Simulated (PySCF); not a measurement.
## Excited-state calculation, with input and output: C₇H₈

- system: C₇H₈
- method: TDA PW91/ANO-RCC-VDZP, vertical, gas phase, core orbitals frozen in the response (PySCF 2.14.0)

The geometry comes from this level: GFN2-xTB. It belongs to a series of runs on one base structure; here: PW91/ANO-RCC-VDZP; 3 states, TDA; damp 0.2; guess atom.

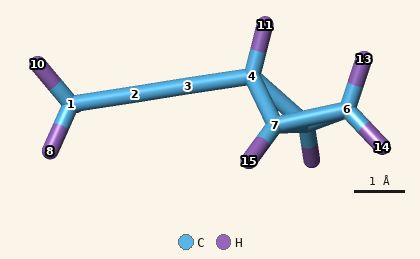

**Figure 1.** The structure (stick view, seen at a tilt; atoms are numbered from 1 in the order of the input).

## The input
```
{"job": {"kind": "uv", "xc": "PW91", "basis": "ANO-RCC-VDZP", "nstates": 3, "ntriplets": 0, "tda": true, "scf": {"damp": 0.2, "guess": "atom"}}, "charge": 0, "multiplicity": 1}
C     -3.306708    -0.443336    -0.437930
C     -1.921637    -0.040967    -0.325962
C     -0.775037     0.301113    -0.235432
C      0.597916     0.694996    -0.123352
C      1.643188    -0.080799    -0.879568
C      2.800534     0.338726    -0.030672
C      1.559481    -0.216085     0.592488
H     -3.433023    -1.454277    -0.050301
H     -3.618734    -0.423893    -1.482238
H     -3.941073     0.235260     0.132162
H      0.735250     1.770616    -0.017190
H      1.560516    -0.753708    -1.704961
H      3.020286     1.396018     0.078062
H      3.683238    -0.288381    -0.038082
H      1.391390    -1.027294     1.267108
```

The first line tells a small driver script what to run in PySCF; the rest is the geometry in Å.

Command:
```bash
OMP_NUM_THREADS=1 python <driver script> task.json out
```

## What the program printed
```
damping 0.20 in the first 6 cycles
final grid: 121432 points
cycle   1  E = -270.7985071066  dE =  2.115e+00  |g| = 1.394e+00  |ddm| = 5.827e+00
cycle   2  E = -270.9497424078  dE = -1.512e-01  |g| = 1.226e+00  |ddm| = 2.710e+00
cycle   3  E = -270.9715324102  dE = -2.179e-02  |g| = 1.211e+00  |ddm| = 2.675e+00
cycle   4  E = -270.7103965454  dE =  2.611e-01  |g| = 1.543e+00  |ddm| = 3.004e+00
cycle   5  E = -269.8519577881  dE =  8.584e-01  |g| = 2.236e+00  |ddm| = 3.993e+00
cycle   6  E = -245.4642546282  dE =  2.439e+01  |g| = 6.873e+00  |ddm| = 2.812e+01
cycle   7  E = -186.5032459520  dE =  5.896e+01  |g| = 1.250e+01  |ddm| = 3.026e+01
cycle   8  E = -237.0135819245  dE = -5.051e+01  |g| = 7.060e+00  |ddm| = 1.477e+01
cycle   9  E = -264.7824925991  dE = -2.777e+01  |g| = 4.167e+00  |ddm| = 1.639e+01
cycle  10  E = -270.4724979783  dE = -5.690e+00  |g| = 1.776e+00  |ddm| = 5.958e+00
cycle  11  E = -271.2018199819  dE = -7.293e-01  |g| = 7.519e-01  |ddm| = 2.866e+00
cycle  12  E = -271.3460323473  dE = -1.442e-01  |g| = 3.060e-01  |ddm| = 1.047e+00
cycle  13  E = -271.3583633005  dE = -1.233e-02  |g| = 1.902e-01  |ddm| = 3.601e-01
cycle  14  E = -271.3655869189  dE = -7.224e-03  |g| = 1.061e-01  |ddm| = 1.301e-01
cycle  15  E = -271.3674592013  dE = -1.872e-03  |g| = 7.268e-02  |ddm| = 8.295e-02
cycle  16  E = -271.3688307448  dE = -1.372e-03  |g| = 1.913e-02  |ddm| = 8.290e-02
cycle  17  E = -271.3689156334  dE = -8.489e-05  |g| = 6.124e-03  |ddm| = 2.328e-02
cycle  18  E = -271.3689251425  dE = -9.509e-06  |g| = 1.109e-03  |ddm| = 7.022e-03
cycle  19  E = -271.3689254056  dE = -2.631e-07  |g| = 5.015e-04  |ddm| = 1.618e-03
cycle  20  E = -271.3689254675  dE = -6.192e-08  |g| = 1.351e-04  |ddm| = 6.019e-04
cycle  21  E = -271.3689254713  dE = -3.757e-09  |g| = 6.881e-05  |ddm| = 2.040e-04
cycle  22  E = -271.3689254725  dE = -1.222e-09  |g| = 1.059e-05  |ddm| = 8.131e-05
cycle  23  E = -271.3689254725  dE = -2.296e-11  |g| = 5.705e-06  |ddm| = 1.568e-05
converged SCF energy = -271.3689254725

Static polarisability (au): isotropic 73.488, principal 52.606 54.933 112.925

Singlet excitations
state   eV       nm        f      main configurations
  1   5.4570    227.2   0.00274   H->L 1.00
  2   5.6325    220.1   0.00000   H-1->L 1.00
  3   5.8779    210.9   0.00698   H->L+1 0.99
```

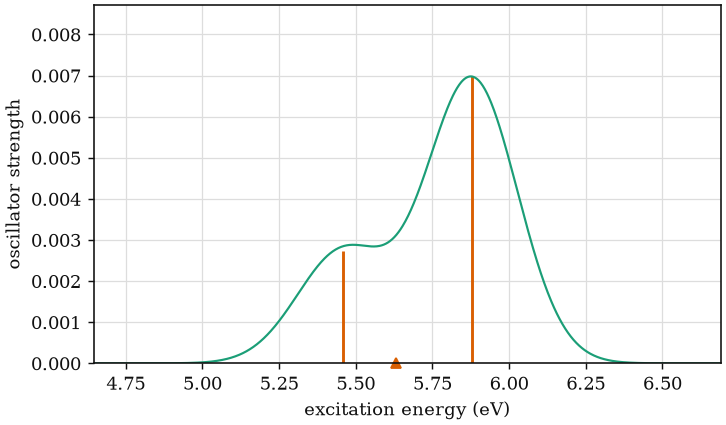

**Figure 2.** Computed excitations as sticks (degenerate states added up, dark ones marked on the axis), with a Gaussian envelope of 0.35 eV full width at half maximum, scaled to the tallest. Of the 3 states the lowest lies at 5.46 eV (f = 0.003); the strongest line is at 5.88 eV, or 211 nm (f = 0.007).

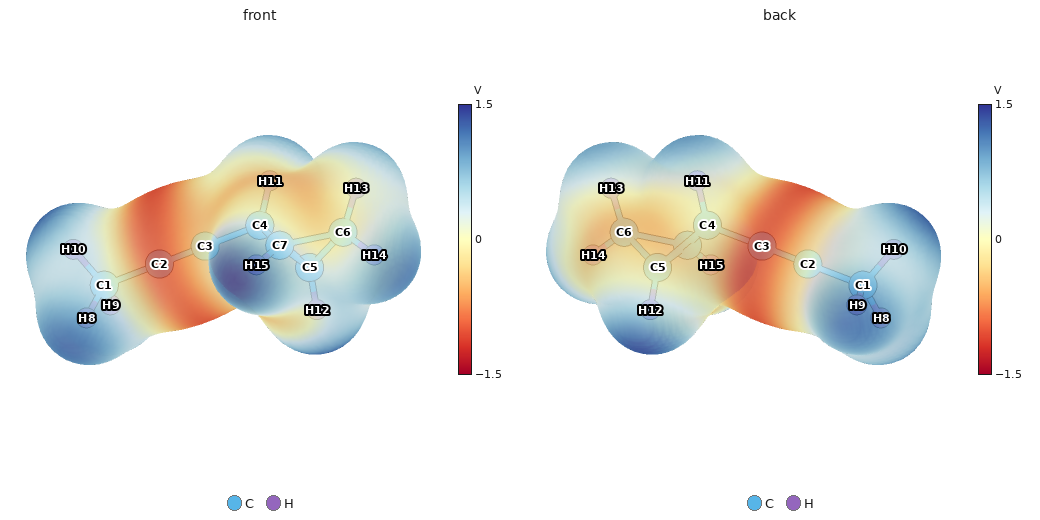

**Figure 3.** The molecular electrostatic potential painted on the density surface at 0.004 e/bohr³, seen at a tilt and from behind; the colour scale runs from red (negative) to blue (positive).

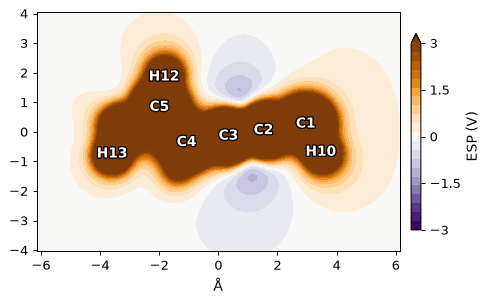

**Figure 4.** Electrostatic potential on the plane of atoms C3, C4 and C5.

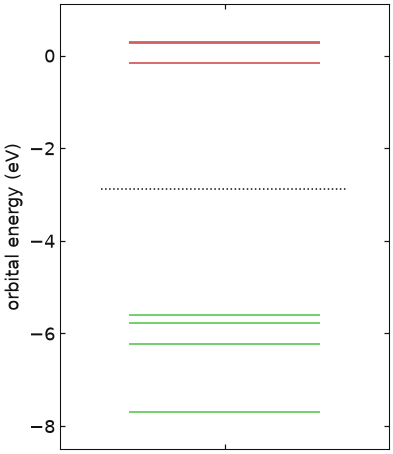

**Figure 5.** Orbital energies near the frontier; the dotted line parts filled from empty levels, and levels within 0.02 eV of each other stand side by side. Highest filled −5.61 eV, lowest empty −0.16 eV, 5.45 eV apart.

## Summary

```csv
quantity,value
outcome,converged
total energy,−271.368925 hartree
HOMO,−5.61 eV
LUMO,−0.16 eV
dipole moment,0.81 D
mean polarisability,73.49 a.u.
lowest excitation,5.46 eV
hardware,"1 CPU thread, shared host"
wall time,2.9 min
peak memory,0.48 GiB
```

Settings chosen away from the usual ones: PW91/ANO-RCC-VDZP; 3 states, TDA; damp 0.2; guess atom.

Hardware: one thread of Arm Neoverse N1. The machine was shared with other jobs.
